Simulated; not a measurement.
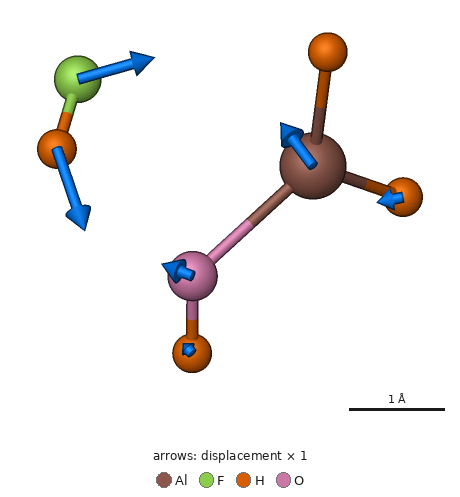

A relaxation of AlH4OF. The starting structure is drawn; blue arrows show the displacements, at their true length. The two geometries are superimposed by the best rigid fit.

Style: ball-and-stick. Shown at a tilt.

The run was meant to prepare an end point of a later path (reaction) calculation, from a guessed geometry; whether the relaxed structure still is that end point isn't judged here.

These are results of an electronic-structure code, RKS PBE0-D4/6-31G*, not measurements. (no spin polarisation; force threshold 0.03 eV/Å; at most 50 steps)

What did the optimiser do to the structure, and how much energy did it gain?

An H atom moves most after the best rigid fit: 1.01 Å. Largest moves by element: H 1.01 Å, F 0.85 Å, Al 0.65 Å, O 0.38 Å. Among the contacts that change: F–H 0.933 → 2.184 Å, H–O 2.201 → 0.975 Å, Al–F 2.878 → 1.689 Å, Al–O 1.761 → 2.026 Å. New bonds form, among them: Al–F (2.88 → 1.69 Å), H–O (2.20 → 0.98 Å). Bonds break, among them: F–H (0.93 → 2.18 Å). Bond angles that change, for instance: H–Al–O 117.7° → 98.9°, H–Al–O 115.2° → 106.5°, Al–O–H 116.0° → 111.6°. Over 14 accepted moves (16 points after the start) the energy falls by 138.0 kJ/mol. Largest force component: 0.6 eV/Å at the start, 0.016 eV/Å at the end. The line search rejected the trial steps at points 7, 12 of the run, counted from 0.

Limits of the set-up: the start holds two separate molecules, 2.2 Å apart at their closest, whose relative position is a soft coordinate.

The PBE0-D4/6-31G* relaxation behind this (7 atoms in its input) took 28 s on one thread of Arm Neoverse V2, with a peak memory of 0.13 GiB. Launch command: `dft run input.yaml --threads 1 --pin off --max-ram 2048MiB --backend cpu --events-out ev --progress --plain --runs-dir out`. The host was shared with other jobs. The program was a development build.
